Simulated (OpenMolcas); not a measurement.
## CrOF₃: excited-state calculation (part 1 of 3)

CrOF₃, multiplicity 2, computed with MC-PDFT (ftrevPBE)/ANO-RCC-VDZP, DKH2 (OpenMolcas 26.06).

The geometry comes from this level: GFN2-xTB.

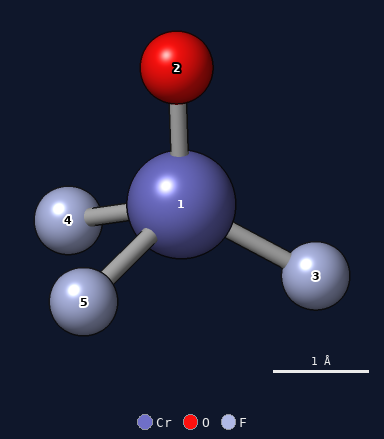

The input geometry (ball-and-stick view, seen at a tilt; atoms are numbered from 1 in the order of the input). Sticks mark near contacts. Bond lengths as drawn: Cr–F 1.65 to 1.77 Å and Cr–O 1.54 Å.

Input
```
* CrF3O MC-PDFT

&gateway
  coord
  5
  angstrom
  Cr       0.161280      -0.000110       0.118950
  O       -0.026220      -0.020230       1.647850
  F        1.647990       0.014680      -0.590250
  F       -0.893860       1.234630      -0.578550
  F       -0.889190      -1.228970      -0.597990
  basis = ANO-RCC-VDZP
  group = NoSym
  ricd

&seward

&rasscf
  fileorb = $CurrDir/step2.RasOrb
  spin = 2
  nactel = 1 0 0
  inactive = 29
  ras2 = 5
  ciroot = 5 5 1
  orblisting = Nothing

&mcpdft
  ksdft = FT:revPBE
```

Command:
```bash
export MOLCAS_MEM=1860
pymolcas step6.inp > step6.log
```

The program's output
```
--- Start Module: gateway ---

                                              &GATEWAY

                       available to each process: 1.9 GB of memory, 1 thread

++    Symmetry information:
      ---------------------

                    Character Table for C1

                             E
                    a        1  x, y, xy, Rz, z, xz, Ry, yz, Rx, I
--

++    Basis set information:
      ----------------------

      Basis set label: CR.ANO-RCC...5S4P2D1F.

      Electronic valence basis set:
      ------------------
      Associated Effective Charge  24.000000 au
      Associated Actual Charge     24.000000 au
      Nuclear Model: Point charge

      Shell  nPrim  nBasis  Cartesian Spherical Contaminant
         s      21       5        X
         p      15       4        X
         d      10       2                 X
         f       6       1                 X

      Basis set label: O.ANO-RCC...3S2P1D.

      Electronic valence basis set:
      ------------------
      Associated Effective Charge   8.000000 au
      Associated Actual Charge      8.000000 au
      Nuclear Model: Point charge

      Shell  nPrim  nBasis  Cartesian Spherical Contaminant
         s      14       3        X
         p       9       2        X
         d       4       1                 X

      Basis set label: F.ANO-RCC...3S2P1D.

      Electronic valence basis set:
      ------------------
      Associated Effective Charge   9.000000 au
      Associated Actual Charge      9.000000 au
      Nuclear Model: Point charge

      Shell  nPrim  nBasis  Cartesian Spherical Contaminant
         s      14       3        X
         p       9       2        X
         d       4       1                 X
--

++    Molecular structure info:
      -------------------------

                    ************************************************
                    **** Cartesian Coordinates / bohr, angstrom ****
                    ************************************************

     Center  Label                x              y              z                     x              y              z
        1      CR1              0.304775      -0.000208       0.224783              0.161280      -0.000110       0.118950
        2      O2              -0.049549      -0.038229       3.113985             -0.026220      -0.020230       1.647850
        3      F3               3.114250       0.027741      -1.115411              1.647990       0.014680      -0.590250
        4      F4              -1.689151       2.333113      -1.093301             -0.893860       1.234630      -0.578550
        5      F5              -1.680326      -2.322417      -1.130037             -0.889190      -1.228970      -0.597990

                    ***************************************
                    *    InterNuclear Distances / bohr    *
                    ***************************************

               1 CR1           2 O2            3 F3            4 F4            5 F5
    1 CR1      0.000000
    2 O2       2.911096        0.000000
    3 F3       3.112884        5.282212        0.000000
    4 F4       3.340280        5.100276        5.328028        0.000000
    5 F5       3.341978        5.088091        5.339608        4.655683        0.000000

                    *******************************************
                    *    InterNuclear Distances / angstrom    *
                    *******************************************

               1 CR1           2 O2            3 F3            4 F4            5 F5
    1 CR1      0.000000
    2 O2       1.540486        0.000000
    3 F3       1.647267        2.795226        0.000000
    4 F4       1.767600        2.698950        2.819471        0.000000
    5 F5       1.768499        2.692502        2.825599        2.463681        0.000000
--

            Nuclear Potential Energy            354.30978385 au

--- Stop Module: gateway /rc=_RC_ALL_IS_WELL_ ---
--- Module gateway spent 3 seconds ---

--- Start Module: seward ---

                                              &SEWARD

                       available to each process: 1.9 GB of memory, 1 thread

               SEWARD will generate:
                  Multipole Moment integrals up to order  2
                  Kinetic Energy integrals
                  Nuclear Attraction integrals (point charge)
                  One-Electron Hamiltonian integrals
                  Velocity integrals
                  Relativistic Douglas-Kroll-Hess integrals:
                    - Parametrization         : EXP
                    - DKH order of Hamiltonian: 2
                    - DKH order of Properties : 0
                         - multipole moment operators
                         - electric potential operators
                         - contact operators
                  Orbital angular momentum around (  0.0816   0.0009  -0.0156 )
                  Velocity quadrupole around (  0.0816   0.0009  -0.0156 )
                  Atomic mean-field integrals
                  RI decomposed two-electron repulsion integrals stored Cholesky style
                   - acCD auxiliary basis
                   - CD Threshold:   1.00E-04

                   Integrals are discarded if absolute value <: 1.00E-14
                   Integral cutoff threshold is set to       <: 1.00E-16

            Nuclear Potential Energy            354.30978385 au

      Basis set specifications :
      Symmetry species         a
      Basis functions           90

--- Stop Module: seward /rc=_RC_ALL_IS_WELL_ ---
--- Module seward spent 4 seconds ---

--- Start Module: rasscf ---

                                              &RASSCF

                       available to each process: 1.9 GB of memory, 1 thread

      Header of the ONEINT file:
      --------------------------

      OrdInt status: non-squared

      Cartesian coordinates in angstrom:
      -----------------------------------------------------
      No.  Label        X            Y            Z
      -----------------------------------------------------
       1   CR1        0.16128000  -0.00011000   0.11895000
       2   O2        -0.02622000  -0.02023000   1.64785000
       3   F3         1.64799000   0.01468000  -0.59025000
       4   F4        -0.89386000   1.23463000  -0.57855000
       5   F5        -0.88919000  -1.22897000  -0.59799000
      -----------------------------------------------------
      Nuclear repulsion energy =  354.30978385

++    Wave function specifications:
      -----------------------------

      Number of closed shell electrons          58
      Number of electrons in active shells       1
      Max number of holes in RAS1 space          0
      Max nr of electrons in RAS3 space          0
      Number of inactive orbitals               29
      Number of active orbitals                  5
      Number of secondary orbitals              56
      Spin quantum number                      0.5
      State symmetry                             1
--

++    Orbital specifications:
      -----------------------

      Symmetry species                           1
                                                 a
      Frozen orbitals                            0
      Inactive orbitals                         29
      Active orbitals                            5
      RAS1 orbitals                              0
      RAS2 orbitals                              5
      RAS3 orbitals                              0
      Secondary orbitals                        56
      Deleted orbitals                           0
      Number of basis functions                 90
--

++    CI expansion specifications:
      ----------------------------

      Number of CSFs                             5
      Number of determinants                     5
      Number of root(s) required                 5
      Root chosen for geometry opt.              5
      CI roots used                              1     2     3     4     5
      weights                                0.200 0.200 0.200 0.200 0.200
      highest root included in the CI            5
      max. size of the explicit Hamiltonian      5
--

++    Optimization specifications:
      ----------------------------

      RASSCF algorithm: LK RI/DF
      Maximum number of macro iterations       200
      Maximum number of SX iterations          100
      Threshold for RASSCF energy            1.000E-08
      Threshold for max MO rotation          1.000E-01
      Threshold for max BLB element          1.000E-04
      Level shift parameter                  5.000E-01
      Make Quasi-Newton update
--

      The MO-coefficients are taken from the file:
      step2.RasOrb
      Title: RASSCF average (pseudo-natural) orbitals

      Total molecular charge    0.00

      ************************************************************************************************************************
      *                                            Wave function control section                                             *
      ************************************************************************************************************************

                                         RASSCF iterations: Energy and convergence statistics
                                         ----------------------------------------------------

          iter iter root      energy       change     param      element    value   shift minimum  type update hh:mm:ss
 Nr of preliminary CI iterations:   1
      Total energies have been shifted. Add                -1000.00 au
        1   1    4    0  -423.05584669    0.00E+00  -2.97E-06   26  32 1  4.75E-06   0.31   0.00    SX    NO    0:00:00
        2   1    3    0  -423.05584669   -3.11E-10   3.12E-06   19  33 1  5.80E-06   0.31   0.00    SX    NO    0:00:00
        3   1    4    0  -423.05584670   -1.07E-10  -4.03E-06   29  31 1  5.90E-06   0.31   0.00    SX    NO    0:00:00
        4   1    4    0  -423.05584670   -9.78E-12  -4.03E-06   19  33 1  7.53E-06   0.31   0.00    SX    NO    0:00:00
      Convergence after  4 iterations
        5   1    4    0  -423.05584670    6.21E-11  -4.03E-06   29  31 1  9.47E-06   0.31   0.00    SX    NO    0:00:00

      ************************************************************************************************************************
                                                      Wave function printout:
                       occupation of active orbitals, and spin coupling of open shells (u,d: Spin up or down)
      ************************************************************************************************************************

      Note: transformation to natural orbitals
      has been made, which may change the order of the CSFs.

      printout of CI-coefficients larger than  0.05 for root  1
      energy=   -1423.119102
      conf/sym  11111     Coeff  Weight
             1  u0000   0.43664 0.19066
             2  0u000  -0.73711 0.54332
             4  000u0  -0.51504 0.26526

      printout of CI-coefficients larger than  0.05 for root  2
      energy=   -1423.095968
      conf/sym  11111     Coeff  Weight
             1  u0000   0.36499 0.13322
             2  0u000   0.66738 0.44539
             3  00u00  -0.05815 0.00338
             4  000u0  -0.64616 0.41753

      printout of CI-coefficients larger than  0.05 for root  3
      energy=   -1423.045173
      conf/sym  11111     Coeff  Weight
             3  00u00   0.70200 0.49280
             5  0000u  -0.71117 0.50576

      printout of CI-coefficients larger than  0.05 for root  4
      energy=   -1423.028390
      conf/sym  11111     Coeff  Weight
             1  u0000   0.06177 0.00382
             3  00u00   0.70921 0.50298
             5  0000u   0.70117 0.49164

      printout of CI-coefficients larger than  0.05 for root  5
      energy=   -1422.990600
      conf/sym  11111     Coeff  Weight
             1  u0000   0.81988 0.67220
             2  0u000   0.09314 0.00868
             4  000u0   0.56296 0.31692

      Natural orbitals and occupation numbers for root  1
      sym 1:  -0.000000   1.000000  -0.000000   0.000000   0.000000

      Natural orbitals and occupation numbers for root  2
      sym 1:  -0.000000   1.000000   0.000000  -0.000000   0.000000

      Natural orbitals and occupation numbers for root  3
      sym 1:  -0.000000  -0.000000   0.000000   0.000000   1.000000

      Natural orbitals and occupation numbers for root  4
      sym 1:   0.000000   0.000000   1.000000  -0.000000   0.000000

      Natural orbitals and occupation numbers for root  5
      sym 1:   1.000000   0.000000   0.000000   0.000000  -0.000000

      ************************************************************************************************************************
      *                                                    Final results                                                     *
      ************************************************************************************************************************

++    Final optimization conditions:
      ------------------------------

      Average CI energy                           -1423.05584670
      RASSCF energy for state  5                  -1422.99060042
      Super-CI energy                                -0.00000000
      RASSCF energy change                            0.00000000
      Max change in MO coefficients              -4.185E-06
      Max non-diagonal density matrix element    -4.026E-06
      Maximum BLB matrix element                  9.470E-06
      (orbital pair  29,  31 in symmetry   1)
      Norm of electronic gradient            2.230E-01
--

      Final state energy(ies):
      ------------------------

::    RASSCF root number  1 Total energy:  -1423.11910206
::    RASSCF root number  2 Total energy:  -1423.09596820
::    RASSCF root number  3 Total energy:  -1423.04517324
::    RASSCF root number  4 Total energy:  -1423.02838956
::    RASSCF root number  5 Total energy:  -1422.99060042
      Von Neumann Entropy (Root   1) =  0.50000

      Mulliken population analysis for root number:  1
      -----------------------------------------------

++    Molecular charges:
      ------------------

      Mulliken charges per centre
      ---------------------------

                CR1     O2      F3      F4      F5
      Total   22.0600  8.3228  9.5190  9.5491  9.5491

      N-E      1.9400 -0.3228 -0.5190 -0.5491 -0.5491

      Total electronic charge=   59.000000

      Total            charge=   -0.000000
--

      Expectation values of various properties for root number:  1
      -----------------------------------------------------------
```

Timing: the OpenMolcas run behind this (5 atoms in its input) took 17 s of wall time on one thread of Intel Xeon Platinum 8488C (Sapphire Rapids). The host was shared with other jobs, which can slow a run.
